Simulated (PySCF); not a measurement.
## Electronic structure of C$_{6}$H$_{11}$ClSi in real space

```yaml
atoms:
  - { symbol: C, position_ang: [1.6901, 1.1857, 0.5966] }
  - { symbol: C, position_ang: [1.4851, -0.0158, 0.0700] }
  - { symbol: C, position_ang: [2.6041, -0.9986, -0.0939] }
  - { symbol: Si, position_ang: [-0.2412, -0.5673, -0.4760] }
  - { symbol: Cl, position_ang: [-0.0782, -2.2128, -1.6629] }
  - { symbol: C, position_ang: [-1.4829, 0.7635, -1.0655] }
  - { symbol: C, position_ang: [-2.2941, 0.6180, 0.2385] }
  - { symbol: C, position_ang: [-1.6170, -0.6230, 0.8568] }
  - { symbol: H, position_ang: [2.6667, 1.5058, 0.9266] }
  - { symbol: H, position_ang: [0.8923, 1.8976, 0.7220] }
  - { symbol: H, position_ang: [3.5481, -0.5822, 0.2504] }
  - { symbol: H, position_ang: [2.3906, -1.9058, 0.4694] }
  - { symbol: H, position_ang: [2.7037, -1.2822, -1.1400] }
  - { symbol: H, position_ang: [-2.0616, 0.4763, -1.9405] }
  - { symbol: H, position_ang: [-1.1106, 1.7692, -1.2393] }
  - { symbol: H, position_ang: [-2.1670, 1.4907, 0.8763] }
  - { symbol: H, position_ang: [-3.3595, 0.4792, 0.0646] }
  - { symbol: H, position_ang: [-1.3244, -0.4855, 1.8944] }
  - { symbol: H, position_ang: [-2.2539, -1.5035, 0.8097] }
```

Geometry: GFN2-xTB.

Theory: PBE0/pcSseg-1, SCF density, gas phase, non-relativistic (PySCF).

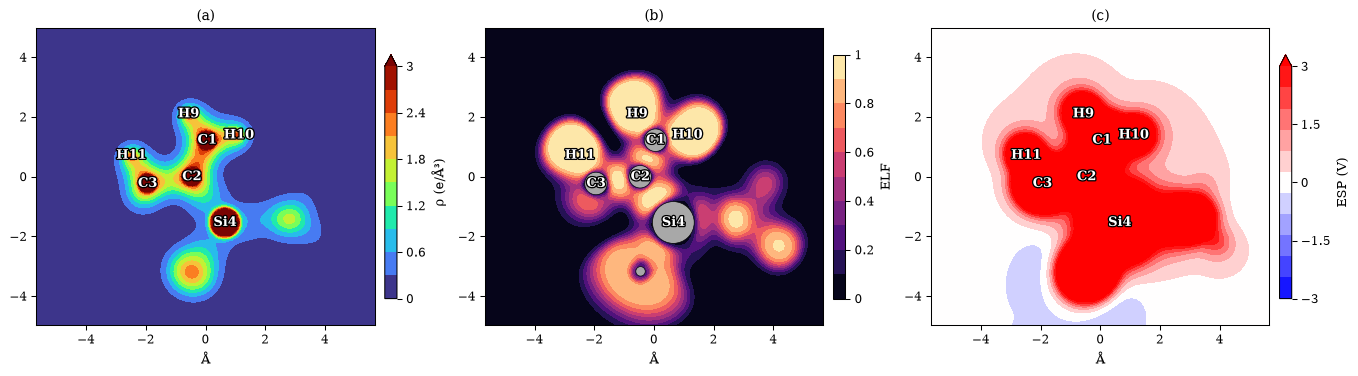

Figure 1. (a) total electron density; (b) electron localisation function; (c) electrostatic potential on the plane of atoms C2, C1 and H10. Grey discs cover the atomic cores in the ELF map.

**Interpret the plot.**

The plane passes through C, Si and H nuclei.
C–C (1.33 Å): the density is about 2.3 e/Å³ at the midpoint; the ELF peaks at about 0.90 between the atoms; a short, multiple covalent bond.
C–Si (1.89 Å): the density is about 0.94 e/Å³ at the midpoint; the ELF peaks at about 0.95 between the atoms (a covalent bond).
C–H (1.08 Å): ρ is about 2 e/Å³ halfway; the ELF climbs to about 1 towards the hydrogen, as it does in any bond to H (an ordinary covalent bond to hydrogen).
C–C (1.50 Å): ρ is about 1.7 e/Å³ halfway; the ELF peaks at about 0.95 between the atoms (a covalent bond).
The ELF also peaks beside Cl5, away from the bonds: lone-pair regions.
In this plane, outside the dense part of the molecule, the potential is most negative (−0.6 V) near Cl5, which lies off the plane.

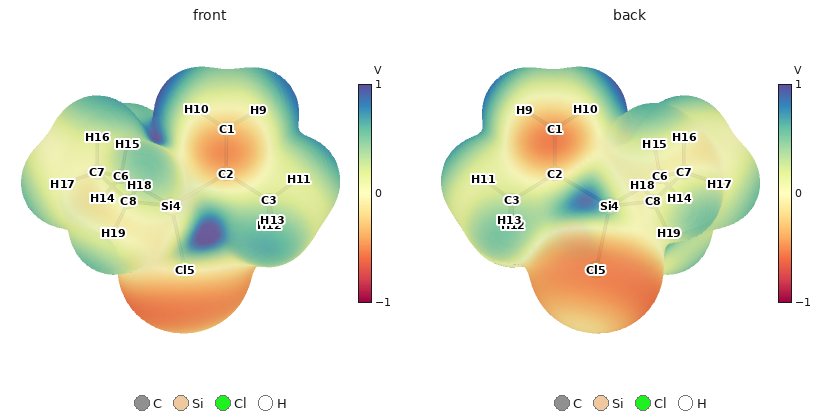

Figure 2. The electrostatic potential painted on the density surface at 0.002 e/bohr³, seen from the front and from behind; the colour scale runs from red (negative) to blue (positive).

**Where is the surface potential most negative and most positive?**

The most negative region (about −0.6 V, or −14 kcal/mol for a unit charge) lies over C1, C2 and Cl5, the most positive (about +1.0 V, or +23 kcal/mol for a unit charge) over Si4, C7 and H10.

**What dipole moment does the calculation give?**

Its dipole moment is 1.57 D.

The PBE0/pcSseg-1 NMR shielding run behind this (19 atoms in its input) needed 42 s of wall time on one thread of Arm Neoverse V2, with a peak memory of 0.93 GiB. The host was shared with other jobs.
